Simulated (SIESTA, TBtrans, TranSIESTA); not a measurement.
# Transport through 7 atomic layers of Si(001), Si-terminated, between Al(100) leads (relaxed at zero bias, lead layers held), part 2 of 4

Aim: how much does the transmission of 7 atomic layers of Si(001), Si-terminated, between Al(100) leads (relaxed at zero bias, lead layers held) hang on the level of theory, and what does each level cost? The current runs along the third cell vector; the first and last atoms are layers of the leads.

SIESTA 5.4.2, TranSIESTA 5.4.2 and TBtrans 5.4.2; PBE, numerical atomic orbitals (DZP), PseudoDojo norm-conserving files converted to PSML; other levels are named step by step (the session's first sound run).

So far. Step 2 (Relaxation with the leads held): The path lists 10 of the run's 11 geometries; the energy of the last one is missing from the table. From the first geometry to the last the energy changes by -1.04 eV. Step 3 (The electrode): SIESTA lists orbital radii in bohr. The longest on the lead's atoms, 7.97 bohr, is 4.22 Å, so two such orbitals overlap up to 8.43 Å; the nearest atoms of layers two apart are 10.30 Å apart.

## 4. The junction at zero bias

This step: PBE, numerical atomic orbitals (DZP), PseudoDojo norm-conserving files converted to PSML; open system by non-equilibrium Green functions (TranSIESTA 5.4.2).

System of this step: 7 atomic layers of Si(001), Si-terminated, between Al(100) leads as built, then relaxed. The cell holds 33 atoms: 26 Al and 7 Si. Cell: a = 4.040 Å, b = 4.040 Å, c = 34.708 Å, α = 90.0°, β = 90.0°, γ = 90.0°. Regions: left electrode layer, 8 atoms (8 Al); scattering region, 17 atoms (10 Al and 7 Si); right electrode layer, 8 atoms (8 Al). The structure's axis is c.

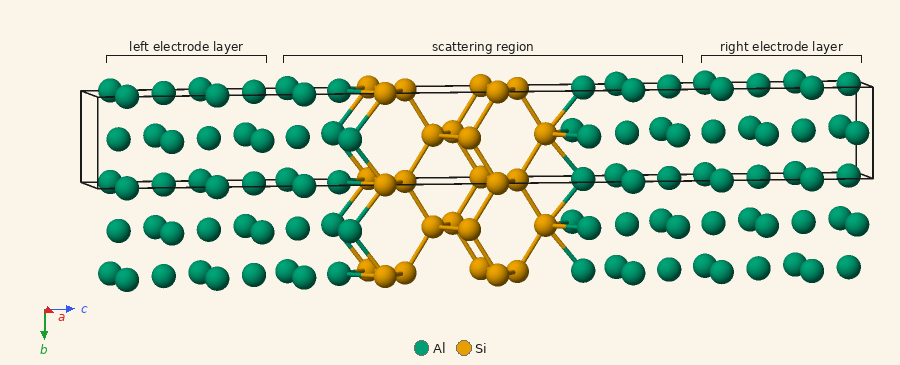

The cell of this step (aluminium teal, silicon orange). 1×2×1 cells are drawn. Some periodic images of atoms are drawn too.

Now the junction itself. A periodic cycle gives a start, then the density is found from Green functions with open boundaries, summed on a complex contour that starts below the deepest valence shell.

Contents of DEV.fdf:

```
SystemLabel DEV
NumberOfAtoms 33
NumberOfSpecies 2
%block ChemicalSpeciesLabel
  1 13 Al
  2 14 Si
%endblock ChemicalSpeciesLabel
LatticeConstant 1.0 Ang
%block LatticeVectors
  4.040000 0.000000 0.000000
  0.000000 4.040000 0.000000
  0.000000 0.000000 34.708367
%endblock LatticeVectors
AtomicCoordinatesFormat Ang
%block AtomicCoordinatesAndAtomicSpecies
  0.000000 0.000000 1.010000 1
  2.020000 2.020000 1.010000 1
  2.020000 0.000000 3.030000 1
  0.000000 2.020000 3.030000 1
  0.000000 0.000000 5.050000 1
  2.020000 2.020000 5.050000 1
  2.020000 0.000000 7.070000 1
  0.000000 2.020000 7.070000 1
  0.000000 0.000000 8.941647 1
  2.020000 2.020000 9.031319 1
  2.020000 0.000000 10.886486 1
  -0.000000 2.020000 10.996257 1
  0.000000 0.000000 12.569575 2
  2.020000 -0.000000 13.831498 2
  2.020000 2.020000 15.084731 2
  0.000000 2.020000 16.345597 2
  0.000000 -0.000000 17.606912 2
  2.020000 0.000000 18.861696 2
  2.020000 2.020000 20.126554 2
  2.020000 0.000000 21.810282 1
  -0.000000 2.020000 21.700778 1
  0.000000 -0.000000 23.675303 1
  2.020000 2.020000 23.771045 1
  2.020000 0.000000 25.659926 1
  0.000000 2.020000 25.683565 1
  0.000000 0.000000 27.638367 1
  2.020000 2.020000 27.638367 1
  2.020000 0.000000 29.658367 1
  0.000000 2.020000 29.658367 1
  0.000000 0.000000 31.678367 1
  2.020000 2.020000 31.678367 1
  2.020000 0.000000 33.698367 1
  0.000000 2.020000 33.698367 1
%endblock AtomicCoordinatesAndAtomicSpecies
XC.Functional GGA
XC.Authors PBE
PAO.BasisSize DZP
PAO.EnergyShift 0.01 Ry
PAO.SplitNorm 0.15
Mesh.Cutoff 250 Ry
ElectronicTemperature 300 K
Spin non-polarized
MaxSCFIterations 200
SCF.MustConverge true
SCF.DM.Tolerance 0.002
SCF.H.Tolerance 0.03 eV
TS.SCF.DM.Tolerance 0.0001
TS.SCF.H.Tolerance 2.205e-04 Ry
SCF.Mixer.Method Pulay
SCF.Mixer.Weight 0.05
SCF.Mixer.History 10
WriteMullikenPop 1
%block kgrid.MonkhorstPack
  6 0 0 0.0
  0 6 0 0.0
  0 0 2 0.0
%endblock kgrid.MonkhorstPack
%block TS.Elecs
  Left
  Right
%endblock TS.Elecs
%block TS.Elec.Left
  HS ELEC.TSHS
  DM-init bulk
  chemical-potential Left
  semi-inf-direction -A3
  electrode-position 1
  bulk true
  Eta 0.0001 eV
  Out-of-core true
  tbt.Out-of-core false
%endblock TS.Elec.Left
%block TS.Elec.Right
  HS ELEC.TSHS
  DM-init bulk
  chemical-potential Right
  semi-inf-direction +A3
  electrode-position end -1
  bulk true
  Eta 0.0001 eV
  Out-of-core true
  tbt.Out-of-core false
%endblock TS.Elec.Right
%block TS.ChemPots
  Left
  Right
%endblock TS.ChemPots
%block TS.ChemPot.Left
  mu V/2
  contour.eq
    begin
      C-Left
      T-Left
    end
%endblock TS.ChemPot.Left
%block TS.Contour.C-Left
  part circle
  from -30.0 eV + V/2 to -10 kT + V/2
  points 25
  method g-legendre
%endblock TS.Contour.C-Left
%block TS.Contour.T-Left
  part tail
  from prev to inf
  points 10
  method g-fermi
%endblock TS.Contour.T-Left
%block TS.ChemPot.Right
  mu -V/2
  contour.eq
    begin
      C-Right
      T-Right
    end
%endblock TS.ChemPot.Right
%block TS.Contour.C-Right
  part circle
  from -30.0 eV - V/2 to -10 kT - V/2
  points 25
  method g-legendre
%endblock TS.Contour.C-Right
%block TS.Contour.T-Right
  part tail
  from prev to inf
  points 10
  method g-fermi
%endblock TS.Contour.T-Right
TS.Elecs.Neglect.Principal true
TS.Contours.Eq.Pole 2.5 eV
%block TS.Contours.nEq
  neq
%endblock TS.Contours.nEq
%block TS.Contour.nEq.neq
  part line
  from -|V|/2 - 5 kT to |V|/2 + 5 kT
  delta 0.02 eV
  method mid-rule
%endblock TS.Contour.nEq.neq
Diag.ParallelOverK true
SaveElectrostaticPotential true
DM.UseSaveDM true
SolutionMethod transiesta
TS.Voltage 0 eV
TS.SCF.dQ.Converge false
TS.Contours.nEq.Eta 0.005 eV
```

Run with:

```sh
$ OMP_NUM_THREADS=1 mpirun -n 4 siesta DEV.fdf > dzp.scf0.out
```

Log:

```text
[set-up: chosen lines alone; mixer, timer, moment and ruler lines and repeats of a warning are left out throughout]
                           *  WELCOME TO SIESTA  *
reinit: Reading from file DEV.fdf
reinit: System Label: DEV
# WARNING: This information might be incomplete!
siesta: System type = bulk
initatomlists: Number of atoms, orbitals, and projectors:     33   429   594
redata: Spin configuration                          = none
redata: Mesh Cutoff                                 =   250.0000 Ry
redata: Max. number of SCF Iter                     =      200
Total number of electrons:   106.000000
siesta: k-grid: Number of k-points = 46
Electrode: Left has very few k-points in the semi-infinite direction, at least 20 is recommended.
ts: Voltage                                         =    0.0000 Volts
ts: Electronic temperature                          =  300.000000 K
ts: Solution method                                 =    BTD
ts:           >> Electrodes <<
ts: >> Left
ts:   Semi-infinite direction for electrode         = negative wrt. E3
ts:   Chemical shift                                =    0.000000 eV
ts:   Electronic temperature                        =  300.000000 K
ts:   Bulk H, S in electrode region                 =    T
ts: >> Right
ts:   Semi-infinite direction for electrode         = positive wrt. E3
ts:   Chemical shift                                =    0.000000 eV
ts:   Electronic temperature                        =  300.000000 K
ts:   Bulk H, S in electrode region                 =    T
ts:            >> Residual contour <<
ts:    Number of poles                              =   16
ts:          >> Equilibrium contour <<
 Left principal cell is perfect!
 Right principal cell is perfect!
Attempting to read DM, EDM from TSDE file... Failed...
Attempting to read DM from file... Failed...
transiesta: Initialization run using siesta
InitMesh: MESH = 40 x 40 x 360 = 576000
InitMesh: Mesh cutoff (required, used) =   250.000   270.931 Ry
[...]
iscf     Eharris(eV)        E_KS(eV)     FreeEng(eV)     dDmax    Ef(eV) dHmax(eV)
   scf:    1    -2339.192859    -2433.969320    -2433.991573  1.760191 -4.589186 30.929032
   scf:    2    -2116.048396    -2347.368346    -2347.391883  0.041515 -5.157956116.768868
   scf:    3    -2452.561646    -2440.380157    -2440.405054  0.025636 -4.671854  6.832548
   scf:    4    -2440.511057    -2440.798929    -2440.822825  0.004930 -4.665169  2.835756
   scf:    5    -2440.751063    -2440.816962    -2440.840866  0.001357 -4.670387  2.770558
   scf:    6    -2440.911842    -2440.880392    -2440.904342  0.003754 -4.704891  1.002473
   scf:    7    -2440.932064    -2440.914221    -2440.938186  0.008406 -4.758662  0.501464
   scf:    8    -2440.927517    -2440.924219    -2440.948021  0.003789 -4.777953  0.571591
   scf:    9    -2440.719736    -2440.854813    -2440.878155  0.009413 -4.835558  3.695751
   scf:   10    -2440.916441    -2440.934402    -2440.958095  0.002417 -4.866695  0.361530
   scf:   11    -2440.924806    -2440.930691    -2440.954394  0.002678 -4.890186  0.952704
   scf:   12    -2440.939358    -2440.936376    -2440.959993  0.001325 -4.898567  0.321132
[... 48 further cycles ...]
ts-scf:   48    -2957.712332    -2957.728478    -2957.728478  0.000325 -4.904966  0.030734
ts-q:         D        E1        C1        E2        C2         dQ
ts-q:    56.004    21.608     2.073    21.608     2.300 -0.158E-01
ts-scf:   49    -2957.710641    -2957.719693    -2957.719693  0.000196 -4.904966  0.005272
ts-q:    56.004    21.608     2.073    21.608     2.300 -0.154E-01
ts-scf:   50    -2957.726125    -2957.722857    -2957.722857  0.000067 -4.904966  0.007704
ts-q:    56.004    21.608     2.073    21.608     2.300 -0.152E-01
ts-scf:   51    -2957.726859    -2957.724829    -2957.724829  0.000089 -4.904966  0.013210
ts-q:    56.004    21.608     2.073    21.608     2.300 -0.153E-01
ts-scf:   52    -2957.724033    -2957.724437    -2957.724437  0.000042 -4.904966  0.015161
ts-q:    56.004    21.608     2.073    21.608     2.300 -0.155E-01
ts-scf:   53    -2957.716705    -2957.720612    -2957.720612  0.000226 -4.904966  0.003253
ts-q:    56.004    21.608     2.073    21.608     2.300 -0.153E-01
ts-scf:   54    -2957.724735    -2957.722642    -2957.722642  0.000059 -4.904966  0.010340
ts-q:    56.004    21.608     2.073    21.608     2.300 -0.154E-01
ts-scf:   55    -2957.722074    -2957.722363    -2957.722363  0.000021 -4.904966  0.009188
ts-q:    56.004    21.608     2.073    21.608     2.300 -0.153E-01
ts-scf:   56    -2957.722653    -2957.722503    -2957.722503  0.000085 -4.904966  0.008769
ts-q:    56.004    21.608     2.073    21.608     2.300 -0.156E-01
ts-scf:   57    -2957.716980    -2957.719780    -2957.719780  0.000114 -4.904966  0.003795
ts-q:    56.003    21.608     2.073    21.608     2.300 -0.156E-01
ts-scf:   58    -2957.718139    -2957.718973    -2957.718973  0.000111 -4.904966  0.003755
ts-q:    56.004    21.608     2.073    21.608     2.300 -0.157E-01
ts-scf:   59    -2957.717066    -2957.718032    -2957.718032  0.000059 -4.904966  0.000895
SCF Convergence by DM+H criterion
max |DM_out - DM_in|         :     0.0000593142
max |H_out - H_in|      (eV) :     0.0008947411
     Q(TS) - Q(dev)          :    -0.0157290760
SCF cycle converged after 59 iterations
[...]
siesta: E_KS(eV) =            -2442.4729
[...]
Max    0.721598    constrained
[...]
Max    0.721598    constrained
[...]
transiesta: Charge distribution, target =    106.00000
Total charge                  [Q]  :    105.98427
Device                        [D]  :     56.00351
Left                          [E1] :    21.60762
Left                 / device [C1] :     2.07299
Right                         [E2] :    21.60762
Right                / device [C2] :     2.30015
Other                         [O]  :      2.39238
Excess charge                [dQ]  : -1.57291E-02
[...]
siesta: Final energy (eV):
siesta:  Band Struct. =   -1020.568055
siesta:       Kinetic =     892.329723
siesta:       Hartree =      55.193056
siesta:         Edftu =       0.000000
siesta:       Eso     =       0.000000
siesta:    Ext. field =       0.000000
siesta:         Exch. =    -912.611382
siesta:         Corr. =    -148.506849
siesta:     Bulk bias =       0.000000
siesta:   Exch.-corr. =   -1061.118230
siesta:  Ion-electron =    -947.383099
siesta:       Ion-ion =   -1381.494310
siesta:       Ekinion =       0.000000
siesta: D3 dispersion =       0.000000
siesta:         Total =   -2442.472861
ts:         E-dN  =       0.000000
ts:     Band Stru =    -596.775472
ts:       Kinetic =     537.348678
ts:      Ion-elec =   -1107.647226
ts:         Total =   -2957.718032
siesta:         Fermi =      -4.904966
[...]
WARNING: BASIS_ENTHALPY and BASIS_HARRIS_ENTHALPY files are deprecated. They will be removed in future releases.
[...]
Job completed
Job completed
```

Wall time 8.6 min (4 MPI ranks of Arm Neoverse V2, shared host); peak memory 1.7 GiB.

This step gave:

| Item | Value |
| --- | --- |
| orbitals | 429 |
| excess charge of the open region | -0.0157 e |

The open region is not held to a fixed charge; it ends 0.016 electron under neutrality, which is small.

## 5. Transmission at zero bias

This step: PBE, numerical atomic orbitals (DZP), PseudoDojo norm-conserving files converted to PSML; open system by non-equilibrium Green functions (TBtrans 5.4.2).

T(E) comes from the Green function of the saved Hamiltonian with both leads attached, energy by energy.

Contents of TBT.fdf:

```
TS.Voltage 0 eV
%block TBT.k
  12 0 0 0.0
  0 12 0 0.0
  0 0 1 0.0
%endblock TBT.k
%block TBT.Contour.line
  from -0.62 eV to 0.62 eV
  delta 0.04 eV
  method mid-rule
%endblock TBT.Contour.line
TBT.T.Bulk true
TBT.DOS.Gf true
TBT.T.Eig 0
TBT.Elecs.Eta 0.0001 eV
%include DEV.fdf
```

Run with:

```sh
$ OMP_NUM_THREADS=1 mpirun -n 4 tbtrans TBT.fdf > dzp.tbt0.out
```

Log:

```text
[set-up: chosen lines alone; mixer, timer, moment and ruler lines and repeats of a warning are left out throughout]
                           *  WELCOME TO TBtrans  *
reinit: Reading from file TBT.fdf
reinit: System Label: DEV
tbt: Number of transport k-points = 74
tbt: Electronic temperature (reference)             =  300.0000 K
tbt: No applied bias
tbt:           >> Electrodes <<
tbt: >> Left
tbt:   Chemical shift                               =    0.000000 eV
tbt:   Electronic temperature                       =  300.000000 K
tbt:   Electrode self-energy imaginary Eta          =  0.1000E-03 eV
tbt: >> Right
tbt:   Chemical shift                               =    0.000000 eV
tbt:   Electronic temperature                       =  300.000000 K
tbt:   Electrode self-energy imaginary Eta          =  0.1000E-03 eV
ts:              >> TBtrans contour <<
 Left principal cell is perfect!
 Right principal cell is perfect!
Region (17): [A]-device
  [ 9 -- 25 ]
  [ 1 -- 8 ]
  [ 9 -- 15 ]
  [ 26 -- 33 ]
  [ 19 -- 25 ]
Region (3): [TRI] device region
tbt: [memory] sum of electrode and sparse: 23.190 MB
tbt: Estimated file size of DEV.TBT.nc: 3.789 MB
[...]
Currents (ensure entire Fermi function window):
Left -> Right, V [V] / I [A]:  0.00000     V /  0.00000     A
Left -> Right, V [V] / P [W]:  0.00000     V /  0.00000     W
```

Elapsed: 72 s, on 4 MPI ranks; peak memory 0.26 GiB.

Numbers from this step:

```
transmission at the Fermi level : 0.2814
open channels of the lead       : 3.173
conductance                     : 0.2864 G₀
conductance per area            : 1.36e14 S/m²
```

One spin. Transmission against energy, zero at the Fermi level:

| energy (eV) | transmission |
| --- | --- |
| -0.600 | 0.283 |
| -0.520 | 0.244 |
| -0.440 | 0.243 |
| -0.400 | 0.236 |
| -0.320 | 0.255 |
| -0.240 | 0.273 |
| -0.160 | 0.278 |
| -0.120 | 0.287 |
| -0.040 | 0.286 |
| 0.000 | 0.281 |
| 0.040 | 0.291 |
| 0.120 | 0.283 |
| 0.160 | 0.294 |
| 0.240 | 0.346 |
| 0.320 | 0.421 |
| 0.400 | 0.391 |
| 0.440 | 0.406 |
| 0.520 | 0.450 |
| 0.600 | 0.452 |

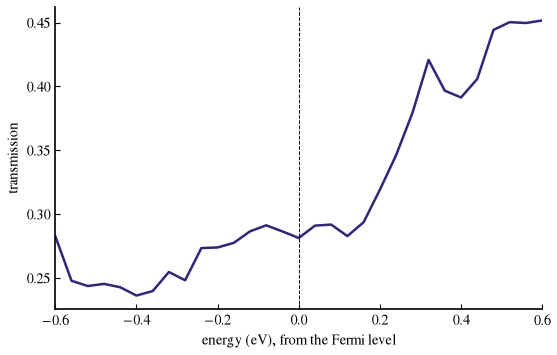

Transmission against energy.

At the mean Fermi level; k in fractions of b1, b2. Transmission by k, the first 40 of 74 rows:

| k1 | k2 | weight | t |
| --- | --- | --- | --- |
| -0.4167 | 0 | 0.01389 | 0.04599 |
| -0.3333 | 0 | 0.01389 | 0.4333 |
| -0.25 | 0 | 0.01389 | 0.5559 |
| -0.1667 | 0 | 0.01389 | 0.6423 |
| -0.08333 | 0 | 0.01389 | 1.48 |
| 0 | 0 | 0.006944 | 1.555 |
| 0.5 | 0 | 0.006944 | 0.001191 |
| -0.4167 | 0.08333 | 0.01389 | 0.01988 |
| -0.3333 | 0.08333 | 0.01389 | 0.1639 |
| -0.25 | 0.08333 | 0.01389 | 0.06698 |
| -0.1667 | 0.08333 | 0.01389 | 0.09198 |
| -0.08333 | 0.08333 | 0.01389 | 0.6224 |
| 0 | 0.08333 | 0.01389 | 1.444 |
| 0.08333 | 0.08333 | 0.01389 | 0.6224 |
| 0.1667 | 0.08333 | 0.01389 | 0.09198 |
| 0.25 | 0.08333 | 0.01389 | 0.06698 |
| 0.3333 | 0.08333 | 0.01389 | 0.1639 |
| 0.4167 | 0.08333 | 0.01389 | 0.01988 |
| 0.5 | 0.08333 | 0.01389 | 0.003914 |
| -0.4167 | 0.1667 | 0.01389 | 0.1781 |
| -0.3333 | 0.1667 | 0.01389 | 0.1283 |
| -0.25 | 0.1667 | 0.01389 | 0.2161 |
| -0.1667 | 0.1667 | 0.01389 | 0.2319 |
| -0.08333 | 0.1667 | 0.01389 | 0.08748 |
| 0 | 0.1667 | 0.01389 | 0.6056 |
| 0.08333 | 0.1667 | 0.01389 | 0.08748 |
| 0.1667 | 0.1667 | 0.01389 | 0.2319 |
| 0.25 | 0.1667 | 0.01389 | 0.2161 |
| 0.3333 | 0.1667 | 0.01389 | 0.1283 |
| 0.4167 | 0.1667 | 0.01389 | 0.1781 |
| 0.5 | 0.1667 | 0.01389 | 0.1015 |
| -0.4167 | 0.25 | 0.01389 | 0.154 |
| -0.3333 | 0.25 | 0.01389 | 0.276 |
| -0.25 | 0.25 | 0.01389 | 0.2087 |
| -0.1667 | 0.25 | 0.01389 | 0.2262 |
| -0.08333 | 0.25 | 0.01389 | 0.06013 |
| 0 | 0.25 | 0.01389 | 0.5292 |
| 0.08333 | 0.25 | 0.01389 | 0.06013 |
| 0.1667 | 0.25 | 0.01389 | 0.2262 |
| 0.25 | 0.25 | 0.01389 | 0.2087 |

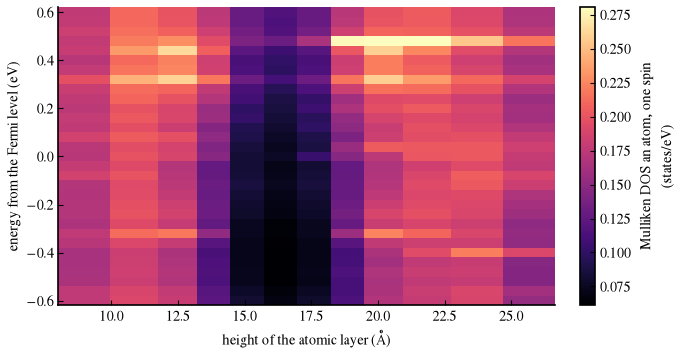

Mulliken DOS an atom, one spin over height of the atomic layer and energy from the Fermi level.

One spin. Table of open channels of the lead by energy, zero at the Fermi level:

| energy (eV) | open channels of the lead |
| --- | --- |
| -0.600 | 3.06 |
| -0.480 | 3.01 |
| -0.320 | 3.14 |
| -0.200 | 3.26 |
| -0.080 | 3.31 |
| 0.000 | 3.17 |
| 0.080 | 3.23 |
| 0.200 | 3.13 |
| 0.320 | 3.35 |
| 0.480 | 3.33 |
| 0.600 | 3.66 |

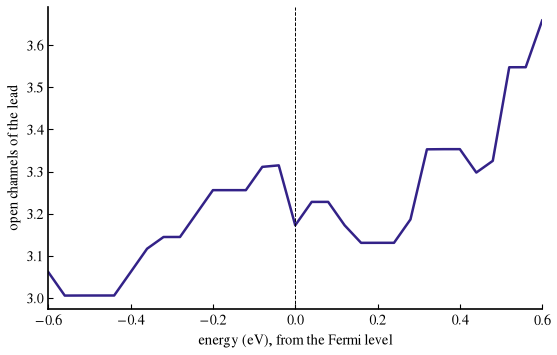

Open channels of the lead, plotted against energy.

One spin; device region. The density of states, device by energy, zero at the Fermi level; read off at these points:

| energy (eV) | density of states, device (states/eV) |
| --- | --- |
| -0.600 | 2.59 |
| -0.520 | 2.46 |
| -0.440 | 2.45 |
| -0.400 | 2.66 |
| -0.320 | 2.84 |
| -0.240 | 2.69 |
| -0.160 | 2.67 |
| -0.120 | 2.73 |
| -0.040 | 2.68 |
| 0.000 | 2.82 |
| 0.040 | 2.85 |
| 0.120 | 2.78 |
| 0.160 | 2.81 |
| 0.240 | 2.86 |
| 0.320 | 3.47 |
| 0.400 | 2.99 |
| 0.440 | 3.28 |
| 0.480 | 3.76 |
| 0.520 | 3.12 |
| 0.600 | 3.01 |

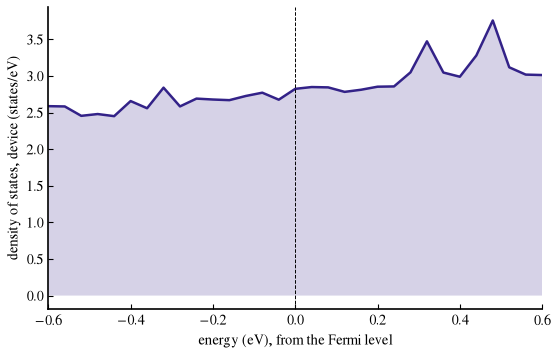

Density of states, device, plotted against energy.

The conductance is 0.286 G0. By hand: With G0 = 2e²/h = 77.48 µS, G = 0.286 × 77.48 µS = 22.2 µS, a resistance of 45.1 kΩ a cell. Per area that is a resistance of 0.00736 Ω µm², or 6.70 fΩ m² once the contact resistance of the lead's 3.234 channels (thermal mean) is taken off.

## 6. The junction at zero bias, case periodic cell

This step: PBE, numerical atomic orbitals (DZP), PseudoDojo norm-conserving files converted to PSML; periodic run of the junction (SIESTA 5.4.2).

Changed here: periodic cell. A periodic run needs no contour and no self-energies in its cycle; at zero bias it agrees with the open one where the leads screen well.

DEV.fdf: that of step 4 with these lines changed.

```diff
@@ -59,6 +59,4 @@
 SCF.MustConverge true
-SCF.DM.Tolerance 0.002
-SCF.H.Tolerance 0.03 eV
-TS.SCF.DM.Tolerance 0.0001
-TS.SCF.H.Tolerance 2.205e-04 Ry
+SCF.DM.Tolerance 0.0001
+SCF.H.Tolerance 0.001 eV
 SCF.Mixer.Method Pulay
@@ -156,5 +154,3 @@
 DM.UseSaveDM true
-SolutionMethod transiesta
-TS.Voltage 0 eV
-TS.SCF.dQ.Converge false
-TS.Contours.nEq.Eta 0.005 eV
+SolutionMethod diagon
+TS.HS.Save true
```

Run with:

```sh
$ OMP_NUM_THREADS=1 mpirun -n 4 siesta DEV.fdf > periodic.scf0.out
```

Log:

```text
[...]
initatomlists: Number of atoms, orbitals, and projectors:     33   429   594
siesta: k-grid: Number of k-points = 46
Attempting to read DM from file... Failed...
InitMesh: MESH = 40 x 40 x 360 = 576000
[...]
iscf     Eharris(eV)        E_KS(eV)     FreeEng(eV)     dDmax    Ef(eV) dHmax(eV)
[...]
scf:   16    -2440.937243    -2440.937207    -2440.960774  0.000350 -4.565647  0.004146
   scf:   17    -2440.937292    -2440.937250    -2440.960802  0.000555 -4.565992  0.002930
   scf:   18    -2440.937272    -2440.937261    -2440.960807  0.000210 -4.566127  0.001524
   scf:   19    -2440.937271    -2440.937266    -2440.960808  0.000077 -4.566190  0.000861
[...]
SCF Convergence by DM+H criterion
max |DM_out - DM_in|         :     0.0000773194
max |H_out - H_in|      (eV) :     0.0008612080
SCF cycle converged after 19 iterations
siesta:         Total =   -2440.937266
siesta:         Fermi =      -4.566190
Job completed
```

It took 2.2 min on 4 MPI ranks; peak memory 1.7 GiB.

Counted from each run's Fermi level, the end layer's on-site energies lie 0.029 eV from those of the bulk electrode, a small step on average.

(Continued in part 3 of 4.)

[Logs are printed without paths, hosts, clocks, repeated set-up lines and the standing remarks that a program may print on its own settings, such as how far it seeks lower states.]

[Hosts, paths, dates, database ids (printed as entryN), source tags and the programs' standing remarks are cut or masked in the printed files.]

[The hand estimate by Mott's formula is printed only where it lies within 25 % of the full integral.]
